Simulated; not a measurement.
**N2: frequency calculation**

The run: frequency calculation of N2. Method and program: HF/3-21G, RHF.

The geometry was optimised with HF/3-21G. Figures and captions count atoms from 1; the log counts them from 0 in places.

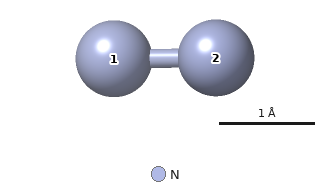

Fig. 1: The input geometry (ball-and-stick view, seen on its broad side; atoms are numbered from 1 in the order of the input). Bond lengths as drawn: N–N 1.08 Å.

### Input file
```yaml
crystal:
  periodic: [false, false, false]
  atoms:
    - {symbol: "N", position_ang: [0.462627, -0.149372, 0.238320]}
    - {symbol: "N", position_ang: [-0.462627, 0.149372, -0.238320]}
basis:
  gaussian:
    orbitals: 3-21G.json
phonons:
  temperatures: {t_min: 298.15, t_max: 298.15, t_step: 1}
hamiltonian:
  xc: hf
```

Machine: 1 thread of Arm Neoverse V2, 24 GiB of memory available, shared host.

Command:
```bash
dft run job.yaml --threads 1 --pin off --max-ram 3480MiB --events-out events.jsonl --progress --plain --runs-dir runs
```

### Log
```
Functional definition: HF
  name "HF"
  exchange = exact_x
  correlation = 0
287 factors; integrals over basis functions are off by at most 2.6e-5 eV
mean field evaluation 1: about -2946.8057 eV, gradient 9.6e0 eV
mean field evaluation 2: about -2946.8128 eV, gradient 9.6e0 eV
mean field evaluation 4: about -2947.0189 eV, gradient 3.2e-1 eV
mean field evaluation 8: about -2947.0191 eV, gradient 1.6e-6 eV
mean field -2947.01907521 eV, -108.3009534525 hartree, gradient 2.4e-5 eV, S^2 0.000000; 0 other end points of the search recorded, 0 dependent functions left out
the calculation of the forces begins
reference -2947.01907521 eV, -108.3009534525 hartree; 7, 7 occupied and 11, 11 virtual orbitals, 287 factors
these checks for a lower state are left out or cut short: stability, starts, cluster_reference, orbital_swaps, neighbouring_geometries, increment
287 factors; integrals over basis functions are off by at most 2.6e-5 eV
mean field evaluation 16: about -2947.0191 eV, gradient 2.4e-6 eV
mean field -2947.01907521 eV, -108.3009534525 hartree, gradient 2.4e-6 eV, S^2 0.000000; 0 other end points of the search recorded, 0 dependent functions left out
the calculation of the forces begins
reference -2947.01907521 eV, -108.3009534525 hartree; 7, 7 occupied and 11, 11 virtual orbitals, 287 factors
these checks for a lower state are left out or cut short: stability, starts, cluster_reference, orbital_swaps, neighbouring_geometries, increment
287 factors; integrals over basis functions are off by at most 2.6e-5 eV
mean field -2947.01907521 eV, -108.3009534525 hartree, gradient 2.4e-6 eV, S^2 0.000000; 0 other end points of the search recorded, 0 dependent functions left out
the calculation of the forces begins
reference -2947.01907521 eV, -108.3009534525 hartree; 7, 7 occupied and 11, 11 virtual orbitals, 287 factors
these checks for a lower state are left out or cut short: stability, starts, cluster_reference, orbital_swaps, neighbouring_geometries, increment
287 factors; integrals over basis functions are off by at most 2.6e-5 eV
mean field evaluation 32: about -2947.0191 eV, gradient 2.4e-6 eV
mean field -2947.01907521 eV, -108.3009534525 hartree, gradient 2.4e-6 eV, S^2 0.000000; 0 other end points of the search recorded, 0 dependent functions left out
the calculation of the forces begins
reference -2947.01907521 eV, -108.3009534525 hartree; 7, 7 occupied and 11, 11 virtual orbitals, 287 factors
these checks for a lower state are left out or cut short: stability, starts, cluster_reference, orbital_swaps, neighbouring_geometries, increment
287 factors; integrals over basis functions are off by at most 2.6e-5 eV
mean field -2947.01907521 eV, -108.3009534525 hartree, gradient 2.4e-6 eV, S^2 0.000000; 0 other end points of the search recorded, 0 dependent functions left out
the calculation of the forces begins
reference -2947.01907521 eV, -108.3009534525 hartree; 7, 7 occupied and 11, 11 virtual orbitals, 287 factors
these checks for a lower state are left out or cut short: stability, starts, cluster_reference, orbital_swaps, neighbouring_geometries, increment
287 factors; integrals over basis functions are off by at most 2.6e-5 eV
mean field -2947.01852985 eV, -108.3009334111 hartree, gradient 2.3e-6 eV, S^2 0.000000; 0 other end points of the search recorded, 0 dependent functions left out
the calculation of the forces begins
reference -2947.01852985 eV, -108.3009334111 hartree; 7, 7 occupied and 11, 11 virtual orbitals, 287 factors
these checks for a lower state are left out or cut short: stability, starts, cluster_reference, orbital_swaps, neighbouring_geometries, increment
287 factors; integrals over basis functions are off by at most 2.6e-5 eV
mean field -2947.01852217 eV, -108.3009331290 hartree, gradient 2.4e-6 eV, S^2 0.000000; 0 other end points of the search recorded, 0 dependent functions left out
the calculation of the forces begins
reference -2947.01852217 eV, -108.3009331290 hartree; 7, 7 occupied and 11, 11 virtual orbitals, 287 factors
Total energy: -2947.01907521 eV, -108.3009534525 hartree
Atom 0 at     0.462627    -0.149372     0.238320 Å, force     0.000154    -0.000050     0.000079 eV/Å
Atom 1 at    -0.462627     0.149372    -0.238320 Å, force    -0.000154     0.000050    -0.000079 eV/Å
Dipole moment:    -0.000000    -0.000000    -0.000000 e Å
Vibrations: 2612.25 cm⁻¹, zero-point energy 0.161939 eV
```

### Key numbers

```csv
quantity,value
outcome,converged
total energy,−108.300953 hartree
basis functions,18
largest force,0.000 eV/Å
zero-point energy,0.005951 hartree
dipole moment,0.00 D
"wavenumbers, lowest and highest",2612 cm⁻¹
peak memory,0.081 GiB
```

Timing: the run behind this (2 atoms in its input) took 0.32 s of wall time on one thread of Arm Neoverse V2. The machine was shared with other jobs. The program was a development build.
